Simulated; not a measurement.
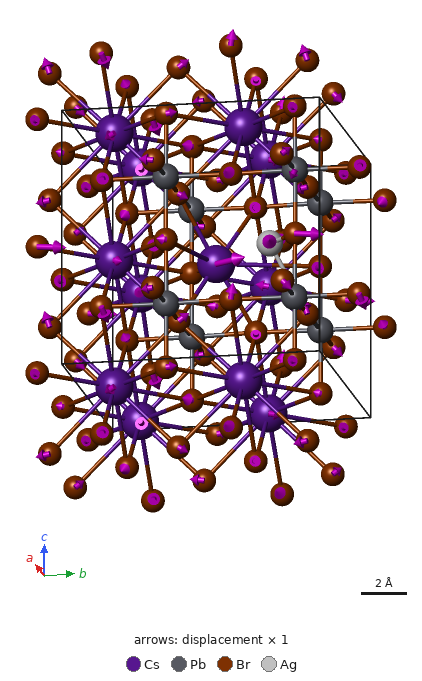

This is a relaxation of a defect cell of composition Cs₈Pb₈Br₂₄Ag. The starting structure is drawn; purple arrows show the displacements, at their true length.

The picture is a ball-and-stick view of the cell of the calculation (origin shifted), seen from a free direction.

The calculation used DFT, PBEsol, PAW, plane waves.

Input
```yaml
crystal:
  lattice:
    - [11.763330, 0.000000, 0.000000]
    - [0.000000, 11.763330, 0.000000]
    - [0.000000, 0.000000, 11.763330]
  atoms:
    - { symbol: Cs, position: [0.999963, 0.000059, 0.997302] }
    - { symbol: Cs, position: [0.998674, 0.002314, 0.500241] }
    - { symbol: Cs, position: [0.002297, 0.499276, 0.000944] }
    - { symbol: Cs, position: [0.997931, 0.500379, 0.501393] }
    - { symbol: Cs, position: [0.498104, 0.999762, 0.001901] }
    - { symbol: Cs, position: [0.498946, 0.999270, 0.499598] }
    - { symbol: Cs, position: [0.499852, 0.500926, 0.998777] }
    - { symbol: Cs, position: [0.371691, 0.369914, 0.499046], spin: 0.5 }
    - { symbol: Pb, position: [0.250880, 0.252207, 0.249160] }
    - { symbol: Pb, position: [0.249895, 0.249781, 0.750011] }
    - { symbol: Pb, position: [0.248511, 0.750095, 0.250804] }
    - { symbol: Pb, position: [0.252882, 0.750116, 0.751626] }
    - { symbol: Pb, position: [0.751168, 0.251119, 0.248885] }
    - { symbol: Pb, position: [0.751214, 0.249953, 0.749847] }
    - { symbol: Pb, position: [0.753008, 0.749502, 0.249317] }
    - { symbol: Pb, position: [0.749587, 0.751163, 0.750975] }
    - { symbol: Br, position: [0.249692, 0.252010, 0.999317] }
    - { symbol: Br, position: [0.247570, 0.249810, 0.500922] }
    - { symbol: Br, position: [0.250983, 0.751557, 0.999581] }
    - { symbol: Br, position: [0.249911, 0.749362, 0.501862] }
    - { symbol: Br, position: [0.749060, 0.250450, 0.998936] }
    - { symbol: Br, position: [0.749826, 0.249664, 0.501910] }
    - { symbol: Br, position: [0.748409, 0.749739, 0.002546] }
    - { symbol: Br, position: [0.751432, 0.751576, 0.499356] }
    - { symbol: Br, position: [0.000888, 0.248478, 0.246725] }
    - { symbol: Br, position: [0.999224, 0.249876, 0.749990] }
    - { symbol: Br, position: [0.997476, 0.751169, 0.249184] }
    - { symbol: Br, position: [0.000396, 0.748938, 0.748134] }
    - { symbol: Br, position: [0.499372, 0.248617, 0.246532] }
    - { symbol: Br, position: [0.502152, 0.248253, 0.748942] }
    - { symbol: Br, position: [0.497394, 0.748886, 0.249071] }
    - { symbol: Br, position: [0.496931, 0.749020, 0.749929] }
    - { symbol: Br, position: [0.248803, 0.999953, 0.249689] }
    - { symbol: Br, position: [0.250349, 0.999955, 0.749404] }
    - { symbol: Br, position: [0.250632, 0.500574, 0.254057] }
    - { symbol: Br, position: [0.250999, 0.499530, 0.747077] }
    - { symbol: Br, position: [0.750971, 0.998524, 0.249460] }
    - { symbol: Br, position: [0.751404, 0.001303, 0.748753] }
    - { symbol: Br, position: [0.753915, 0.502216, 0.252416] }
    - { symbol: Br, position: [0.749068, 0.502551, 0.747951] }
    - { symbol: Ag, position: [0.627242, 0.628426, 0.499755], spin: 0.5 }
  symmetry: { detect: false }
kpoints:
  mp_grid: { grid: [1, 1, 1], shift: [0.25, 0.25, 0.25] }
hamiltonian:
  xc: pbesol
magnetization:
  spin_polarized: true
scf:
  occupations: { method: fermi_dirac, width: 0.01 }
relax:
  f_tol: 0.03
  max_steps: 80
  escape_saddle: false
  adjacent_minimum: "off"
output:
  forces: true
  eigenvalues: true
  populations: true
```

Launched with:
```bash
dft run in.yaml --threads 8 --pin off --max-ram 118750MiB --runs-dir r --events-out ev --progress --plain --backend cuda --devices 0,
```

What happened in the run?

Cs8 moves most: 1.62 Å along [1 2 0]. By element the largest moves are Cs 1.62 Å, Br 1.43 Å, Ag 1.08 Å, Pb 0.47 Å. The lattice vectors keep their values. Some distances before and after: Cs8–Br31 5.541 → 3.638 Å, Cs8–Br32 5.547 → 3.684 Å, Cs8–Br18 2.032 → 3.680 Å, Cs4–Br24 4.140 → 5.643 Å. New bonds form: Br39–Ag41 (3.59 → 2.65 Å), Cs8–Br31 (5.54 → 3.64 Å), Cs8–Br32 (5.55 → 3.68 Å). Bonds break: Cs2–Br37 (4.15 → 5.45 Å), Cs4–Br24 (4.14 → 5.64 Å). Bond angles that change, for instance: Pb15–Br24–Pb16 179.4° → 125.2°, Cs2–Br24–Ag41 179.3° → 130.8°, Br29–Cs8–Br36 177.9° → 132.2°. The energy falls by 12.453 eV per cell of the calculation in 27 geometry steps. The largest force component goes from 20 to 0.029 eV/Å.

The PBEsol relaxation behind this (41 atoms in its input) took 60 s on one NVIDIA GB300 GPU, with 8 threads of Arm Neoverse V2. The host was shared, and the program was a development build.
